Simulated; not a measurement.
**C$_{3}$H$_{10}$N$_{2}$Si: nudged elastic band**

The run: nudged elastic band of C$_{3}$H$_{10}$N$_{2}$Si, SMILES NC1CCN1[SiH3]. Method and program: RHF/def2-SVP.

One setting was made poor on purpose. It belongs to a series of runs on one base structure; here: band between the two ends. Figures and captions count atoms from 1; the log counts them from 0 in places.

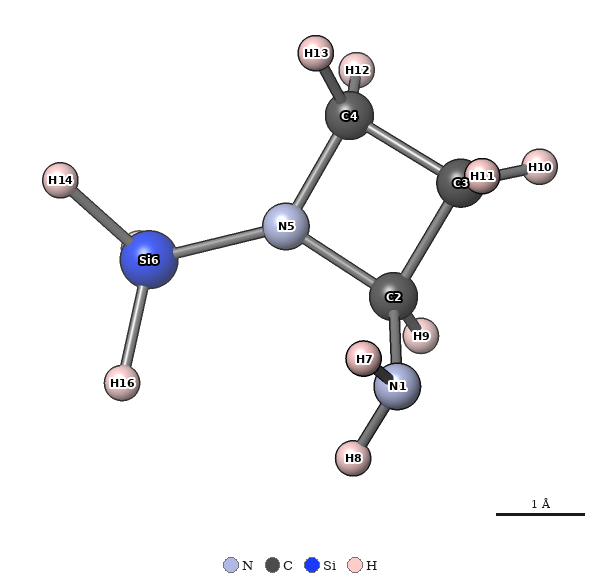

Fig. 1: The structure as given in the input (ball-and-stick view, seen at a tilt; atoms are numbered from 1 in the order of the input).

**Results in brief**

- outcome: converged
- highest image above the start: 0.056 eV
- highest image above the end: 0.010 eV
- hardware: 2 threads of Arm Neoverse V1, 24 GiB of memory available, shared host
- wall time: 57 s (CPU time 1.9 min)
- peak memory: 0.37 GiB

A deliberately poor setting: few images. Whether the highest image is a saddle point, and of what order, was not checked.

**Input**
```yaml
crystal:
  periodic: [false, false, false]
  atoms:
    - { symbol: "N", position_ang: [-1.254607, -1.666587, 0.037617] }
    - { symbol: C, position_ang: [-0.122913, -0.909244, -0.382615] }
    - { symbol: C, position_ang: [1.205525, -1.202194, 0.334472] }
    - { symbol: C, position_ang: [1.356287, 0.315818, 0.532634] }
    - { symbol: "N", position_ang: [-0.00942, 0.494294, 0.047254] }
    - { symbol: Si, position_ang: [-0.868149, 1.916487, -0.413079] }
    - { symbol: H, position_ang: [-1.451792, -1.517384, 1.011301] }
    - { symbol: H, position_ang: [-2.080103, -1.438065, -0.485706] }
    - { symbol: H, position_ang: [-0.043408, -1.018505, -1.468916] }
    - { symbol: H, position_ang: [1.972944, -1.707522, -0.250255] }
    - { symbol: H, position_ang: [1.054496, -1.747996, 1.265736] }
    - { symbol: H, position_ang: [2.122536, 0.767739, -0.106372] }
    - { symbol: H, position_ang: [1.525719, 0.657596, 1.556695] }
    - { symbol: H, position_ang: [-0.795919, 2.920549, 0.675721] }
    - { symbol: H, position_ang: [-0.353088, 2.572119, -1.647983] }
    - { symbol: H, position_ang: [-2.28131, 1.540097, -0.662204] }
basis:
  gaussian: { orbitals: def2-SVP }
hamiltonian:
  xc: hf
neb:
  order_check: false
  images: 2
  f_tol: 0.05
  max_iterations: 60
  climbing: false
  final_atoms:
    - { symbol: "N", position_ang: [-1.3811497, -1.33273611, -0.26653554] }
    - { symbol: C, position_ang: [-0.07222902, -0.80908429, -0.51894619] }
    - { symbol: C, position_ang: [1.13242504, -1.19910926, 0.37697156] }
    - { symbol: C, position_ang: [1.29751576, 0.30263223, 0.67965546] }
    - { symbol: "N", position_ang: [0.09328327, 0.56930633, -0.09737574] }
    - { symbol: Si, position_ang: [-0.88612499, 1.96531125, -0.36121546] }
    - { symbol: H, position_ang: [-1.58512037, -1.38736239, 0.71557643] }
    - { symbol: H, position_ang: [-1.52265975, -2.23605334, -0.6804131] }
    - { symbol: H, position_ang: [0.13072406, -0.95928067, -1.58493078] }
    - { symbol: H, position_ang: [1.96869909, -1.68398561, -0.12655977] }
    - { symbol: H, position_ang: [0.84461241, -1.79800691, 1.24208824] }
    - { symbol: H, position_ang: [2.20511035, 0.74980743, 0.26369659] }
    - { symbol: H, position_ang: [1.23914379, 0.5799293, 1.73600461] }
    - { symbol: H, position_ang: [-0.03299316, 3.15882479, -0.12867819] }
    - { symbol: H, position_ang: [-1.39736886, 1.97921511, -1.75295964] }
    - { symbol: H, position_ang: [-2.05706992, 2.07779415, 0.54792151] }
  initial_path:
    images:
      - { positions_ang: [[-1.254607, -1.666587, 0.037617], [-0.122913, -0.909244, -0.382615], [1.205525, -1.202194, 0.334472], [1.356287, 0.315818, 0.532634], [-0.00942, 0.494294, 0.047254], [-0.868149, 1.916487, -0.413079], [-1.451792, -1.517384, 1.011301], [-2.080103, -1.438065, -0.485706], [-0.043408, -1.018505, -1.468916], [1.972944, -1.707522, -0.250255], [1.054496, -1.747996, 1.265736], [2.122536, 0.767739, -0.106372], [1.525719, 0.657596, 1.556695], [-0.795919, 2.920549, 0.675721], [-0.353088, 2.572119, -1.647983], [-2.28131, 1.540097, -0.662204]] }
      - { positions_ang: [[-1.24867142, -1.64336987, 0.04134701], [-0.16640099, -0.8241837, -0.41502002], [1.09073864, -1.18115667, 0.35836417], [1.35650304, 0.34031142, 0.50809467], [-0.11489847, 0.50597893, 0.16670337], [-0.85409725, 1.95512021, -0.38055642], [-1.23131816, -1.80967339, 1.00406984], [-2.01024277, -1.65841339, -0.63081628], [-0.03086778, -0.83910564, -1.47269469], [1.8861891, -1.71586959, -0.17464627], [0.94139044, -1.68932398, 1.33697267], [2.01793485, 0.76220775, -0.20689241], [1.56070069, 0.69808099, 1.49603307], [-0.67100144, 3.01650669, 0.63895602], [-0.25736779, 2.3542699, -1.65655541], [-2.2917927, 1.70582232, -0.56905934]] }
      - { positions_ang: [[-1.29085232, -1.53208624, -0.06003717], [-0.14950633, -0.79079713, -0.46046375], [1.06637199, -1.18012842, 0.37253069], [1.33691263, 0.33591616, 0.55710183], [-0.08066405, 0.53098304, 0.11849346], [-0.86008925, 1.97139496, -0.36326857], [-1.27576095, -1.76633285, 0.90549498], [-1.82442835, -1.9244095, -0.69571865], [0.02717624, -0.81936419, -1.51136628], [1.88477413, -1.70802413, -0.13341452], [0.87142925, -1.70599429, 1.32909008], [2.04545964, 0.75623056, -0.08353621], [1.46517562, 0.67219209, 1.55580294], [-0.41669283, 3.09593195, 0.37082296], [-0.60546141, 2.15663527, -1.69154762], [-2.21704601, 1.88505471, -0.16568417]] }
      - { positions_ang: [[-1.3811497, -1.33273611, -0.26653554], [-0.07222902, -0.80908429, -0.51894619], [1.13242504, -1.19910926, 0.37697156], [1.29751576, 0.30263223, 0.67965546], [0.09328327, 0.56930633, -0.09737574], [-0.88612499, 1.96531125, -0.36121546], [-1.58512037, -1.38736239, 0.71557643], [-1.52265975, -2.23605334, -0.6804131], [0.13072406, -0.95928067, -1.58493078], [1.96869909, -1.68398561, -0.12655977], [0.84461241, -1.79800691, 1.24208824], [2.20511035, 0.74980743, 0.26369659], [1.23914379, 0.5799293, 1.73600461], [-0.03299316, 3.15882479, -0.12867819], [-1.39736886, 1.97921511, -1.75295964], [-2.05706992, 2.07779415, 0.54792151]] }
```

Command:
```bash
dft run input.yaml --threads 2 --pin off --max-ram 3072MiB --backend cpu --events-out ev --progress --plain --runs-dir out
```

**What the program printed**
```
Engine: dft, aarch64-unknown-linux-gnu
Functional definition: HF
  exchange = exact_x
  correlation = 0
1549 factors; integrals over basis functions are off by at most 5.1e-4 eV
mean field evaluation 1: about -14063.7784 eV, gradient 3.7e1 eV
mean field evaluation 2: about -14063.9543 eV, gradient 3.7e1 eV
mean field evaluation 4: about -14067.5913 eV, gradient 4.5e0 eV
mean field evaluation 8: about -14067.6525 eV, gradient 2.6e-1 eV
mean field -14067.65278295 eV, -516.9767043759 hartree, gradient 1.9e-5 eV, S^2 0.000000; 0 other end points of the search recorded, 0 dependent functions left out
the calculation of the forces begins
reference -14067.65278295 eV, -516.9767043759 hartree; 28, 28 occupied and 110, 110 virtual orbitals, 1549 factors
1549 factors; integrals over basis functions are off by at most 6.8e-4 eV
mean field evaluation 16: about -14066.9955 eV, gradient 1.6e1 eV
mean field -14067.60767482 eV, -516.9750466827 hartree, gradient 2.0e-5 eV, S^2 0.000000; 0 other end points of the search recorded, 0 dependent functions left out
[... from here on the field's lines of each further geometry are left out, up to the last ...]
NEB iter   1: max|band force component| = 4.307e0 eV/Å  barrier→ = 1.2420 eV  barrier← = 1.1969 eV  Δτ_max = 0.1995 Å  (142 SCF iters)
NEB iter   2: max|band force component| = 1.822e0 eV/Å  barrier→ = 0.3865 eV  barrier← = 0.3414 eV  Δτ_max = 0.1955 Å  (62 SCF iters)
NEB iter   3: max|band force component| = 9.660e-1 eV/Å  barrier→ = 0.1453 eV  barrier← = 0.1002 eV  Δτ_max = 0.1610 Å  (61 SCF iters)
NEB iter   4: max|band force component| = 5.148e-1 eV/Å  barrier→ = 0.0962 eV  barrier← = 0.0511 eV  Δτ_max = 0.1775 Å  (62 SCF iters)
NEB iter   5: max|band force component| = 3.868e-1 eV/Å  barrier→ = 0.0854 eV  barrier← = 0.0403 eV  Δτ_max = 0.0645 Å  (62 SCF iters)
NEB iter   6: max|band force component| = 2.218e-1 eV/Å  barrier→ = 0.0637 eV  barrier← = 0.0186 eV  Δτ_max = 0.0272 Å  (63 SCF iters)
NEB iter   7: max|band force component| = 1.002e-1 eV/Å  barrier→ = 0.0579 eV  barrier← = 0.0128 eV  Δτ_max = 0.0263 Å  (64 SCF iters)
NEB iter   8: max|band force component| = 7.135e-2 eV/Å  barrier→ = 0.0564 eV  barrier← = 0.0113 eV  Δτ_max = 0.0416 Å  (63 SCF iters)
the calculation of the forces begins
reference -14067.63465407 eV, -516.9760381518 hartree; 28, 28 occupied and 110, 110 virtual orbitals, 1549 factors
1549 factors; integrals over basis functions are off by at most 6.9e-4 eV
mean field evaluation 192: about -14067.5973 eV, gradient 1.4e-5 eV
mean field -14067.59730499 eV, -516.9746655985 hartree, gradient 2.0e-5 eV, S^2 0.000000; 1 other end points of the search recorded, 0 dependent functions left out
the calculation of the forces begins
reference -14067.59730499 eV, -516.9746655985 hartree; 28, 28 occupied and 110, 110 virtual orbitals, 1549 factors
NEB iter   9: max|band force component| = 3.945e-2 eV/Å  barrier→ = 0.0555 eV  barrier← = 0.0104 eV  Δτ_max = 0.0000 Å  (130 SCF iters)
```

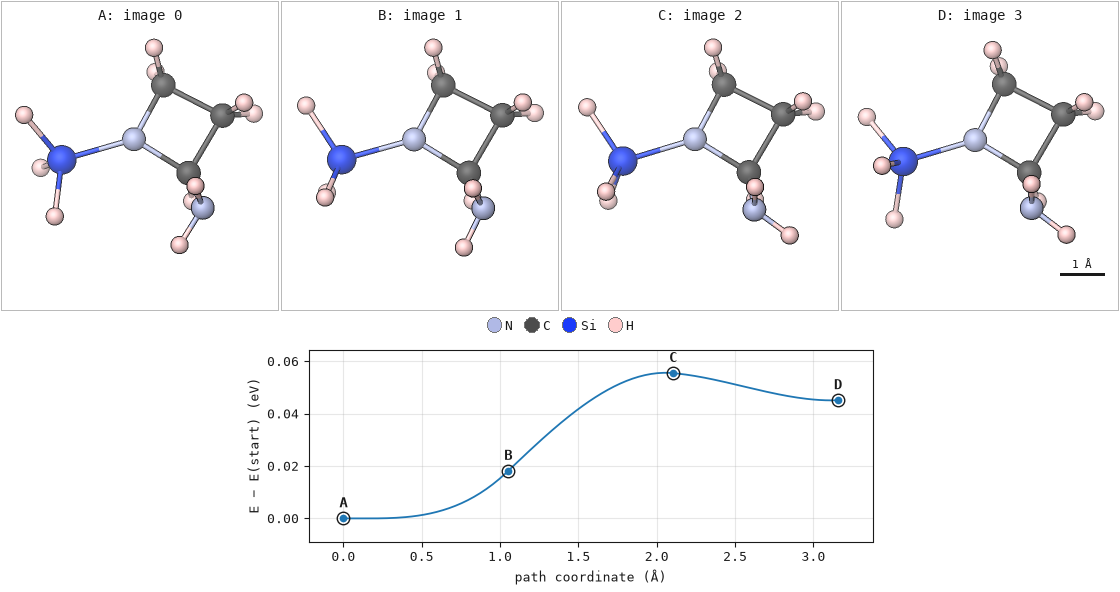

Fig. 2: Images of the last band (counted from 0; ball-and-stick, seen at a tilt) above the energy along the path; the line is a cubic interpolation that uses the forces. The highest image is number 2, 0.055 eV above the start and 0.010 eV above the end; the end lies 0.045 eV above the start. The path is 3.16 Å long. The band converged in 9 iterations.

```
Total energy: -14067.59730499 eV, -516.9746655985 hartree
Atom 0 at    -1.405045    -1.396002    -0.176619 Å, force     0.001227    -0.004866    -0.003897 eV/Å
Atom 1 at    -0.125526    -0.820890    -0.453271 Å, force    -0.011872    -0.005536    -0.014031 eV/Å
Atom 2 at     1.133398    -1.190032     0.369936 Å, force    -0.011020     0.005142     0.005051 eV/Å
Atom 3 at     1.324108     0.320713     0.597460 Å, force     0.003034     0.003327     0.000402 eV/Å
Atom 4 at     0.010886     0.550255     0.004486 Å, force     0.002683    -0.015895     0.004622 eV/Å
Atom 5 at    -0.884947     1.978899    -0.369446 Å, force     0.004846     0.003861     0.002076 eV/Å
Atom 6 at    -1.587377    -1.454321     0.809326 Å, force     0.001153     0.003745    -0.003706 eV/Å
Atom 7 at    -1.517199    -2.304838    -0.587172 Å, force     0.003895     0.001245     0.000557 eV/Å
Atom 8 at     0.048838    -0.932535    -1.530445 Å, force    -0.003036     0.000967    -0.001380 eV/Å
Atom 9 at     1.929286    -1.716826    -0.156757 Å, force     0.001471     0.006920     0.002825 eV/Å
Atom 10 at     0.886917    -1.735450     1.281884 Å, force     0.002322     0.002681     0.002677 eV/Å
Atom 11 at     2.155133     0.748116     0.027438 Å, force     0.004451     0.003699     0.001374 eV/Å
Atom 12 at     1.422630     0.646359     1.635447 Å, force     0.003941    -0.003474     0.003775 eV/Å
Atom 13 at    -0.215323     3.096763     0.339862 Å, force     0.004943     0.000188    -0.001773 eV/Å
Atom 14 at    -0.904380     2.287763    -1.824886 Å, force    -0.004817    -0.004927    -0.004311 eV/Å
Atom 15 at    -2.294600     1.899226     0.077057 Å, force    -0.003221     0.002922     0.005737 eV/Å
Dipole moment:     0.263566    -0.434450     0.128364 e Å
this run last wrote the band of iteration 9 to [file]
```

**The last band as extended XYZ (Å, eV, eV/Å)**
```
16
Properties=species:S:1:pos:R:3:forces:R:3 image=0 energy=-14067.65278
N    -1.2546   -1.6666    0.0376   -0.0006  -0.0020  -0.0010
C    -0.1229   -0.9092   -0.3826   -0.0005  -0.0002   0.0036
C     1.2055   -1.2022    0.3345    0.0014   0.0006   0.0012
C     1.3563    0.3158    0.5326    0.0025   0.0008  -0.0006
N    -0.0094    0.4943    0.0473   -0.0013   0.0005  -0.0017
Si   -0.8681    1.9165   -0.4131    0.0012  -0.0005   0.0011
H    -1.4518   -1.5174    1.0113    0.0004   0.0005  -0.0006
H    -2.0801   -1.4381   -0.4857   -0.0022   0.0007  -0.0004
H    -0.0434   -1.0185   -1.4689   -0.0012  -0.0003  -0.0005
H     1.9729   -1.7075   -0.2503    0.0003   0.0013   0.0003
H     1.0545   -1.7480    1.2657   -0.0006  -0.0005  -0.0009
H     2.1225    0.7677   -0.1064    0.0001   0.0012  -0.0002
H     1.5257    0.6576    1.5567    0.0004  -0.0010   0.0007
H    -0.7959    2.9205    0.6757   -0.0002  -0.0005  -0.0006
H    -0.3531    2.5721   -1.6480   -0.0001  -0.0002   0.0000
H    -2.2813    1.5401   -0.6622    0.0003  -0.0003  -0.0005
16
Properties=species:S:1:pos:R:3:forces:R:3 image=1 energy=-14067.63465
N    -1.2164   -1.6995   -0.0818    0.0405   0.0139   0.0136
C    -0.0791   -0.9041   -0.4092   -0.0226  -0.0277  -0.0103
C     1.2058   -1.1859    0.3836    0.0165   0.0011   0.0163
C     1.3255    0.3319    0.5996   -0.0216  -0.0045  -0.0127
N    -0.0217    0.4913    0.0532    0.0069  -0.0047   0.0027
Si   -0.8915    1.9126   -0.3936   -0.0027  -0.0093   0.0057
H    -1.5283   -1.5303    0.8576   -0.0027  -0.0165  -0.0002
H    -1.9869   -1.5594   -0.7072   -0.0500   0.0638  -0.0105
H     0.0725   -0.9848   -1.4909    0.0056  -0.0104   0.0035
H     2.0130   -1.6843   -0.1515    0.0080   0.0060  -0.0019
H     0.9963   -1.7352    1.3013    0.0151   0.0013   0.0025
H     2.1121    0.7988   -0.0017    0.0054   0.0066  -0.0023
H     1.4422    0.6684    1.6319    0.0079   0.0025   0.0065
H    -0.3571    3.0381    0.4088   -0.0068  -0.0075   0.0065
H    -0.7682    2.2670   -1.8353    0.0075  -0.0006  -0.0054
H    -2.3415    1.7525   -0.1205   -0.0070  -0.0139  -0.0140
16
Properties=species:S:1:pos:R:3:forces:R:3 image=2 energy=-14067.59730
N    -1.4050   -1.3960   -0.1766    0.0012  -0.0049  -0.0039
C    -0.1255   -0.8209   -0.4533   -0.0119  -0.0055  -0.0140
C     1.1334   -1.1900    0.3699   -0.0110   0.0051   0.0051
C     1.3241    0.3207    0.5975    0.0030   0.0033   0.0004
N     0.0109    0.5503    0.0045    0.0027  -0.0159   0.0046
Si   -0.8849    1.9789   -0.3694    0.0048   0.0039   0.0021
H    -1.5874   -1.4543    0.8093    0.0012   0.0037  -0.0037
H    -1.5172   -2.3048   -0.5872    0.0039   0.0012   0.0006
H     0.0488   -0.9325   -1.5304   -0.0030   0.0010  -0.0014
H     1.9293   -1.7168   -0.1568    0.0015   0.0069   0.0028
H     0.8869   -1.7354    1.2819    0.0023   0.0027   0.0027
H     2.1551    0.7481    0.0274    0.0045   0.0037   0.0014
H     1.4226    0.6464    1.6354    0.0039  -0.0035   0.0038
H    -0.2153    3.0968    0.3399    0.0049   0.0002  -0.0018
H    -0.9044    2.2878   -1.8249   -0.0048  -0.0049  -0.0043
H    -2.2946    1.8992    0.0771   -0.0032   0.0029   0.0057
16
Properties=species:S:1:pos:R:3:forces:R:3 image=3 energy=-14067.60767
N    -1.3812   -1.3327   -0.2665   -0.0047  -0.0033   0.0050
C    -0.0722   -0.8091   -0.5189    0.0144   0.0074  -0.0038
C     1.1324   -1.1991    0.3770   -0.0063   0.0021   0.0017
C     1.2975    0.3026    0.6797   -0.0008  -0.0002  -0.0039
N     0.0933    0.5693   -0.0974    0.0011   0.0056   0.0056
Si   -0.8861    1.9653   -0.3612    0.0016   0.0001  -0.0091
H    -1.5851   -1.3874    0.7156   -0.0019  -0.0009  -0.0010
H    -1.5227   -2.2361   -0.6804    0.0000   0.0020  -0.0005
H     0.1307   -0.9593   -1.5849   -0.0035  -0.0030   0.0004
H     1.9687   -1.6840   -0.1266   -0.0014   0.0019   0.0005
H     0.8446   -1.7980    1.2421    0.0027   0.0011  -0.0029
H     2.2051    0.7498    0.2637   -0.0062  -0.0021   0.0043
H     1.2391    0.5799    1.7360   -0.0007  -0.0004  -0.0052
H    -0.0330    3.1588   -0.1287   -0.0067  -0.0078   0.0017
H    -1.3974    1.9792   -1.7530    0.0037  -0.0022   0.0094
H    -2.0571    2.0778    0.5479    0.0085  -0.0003  -0.0022
```
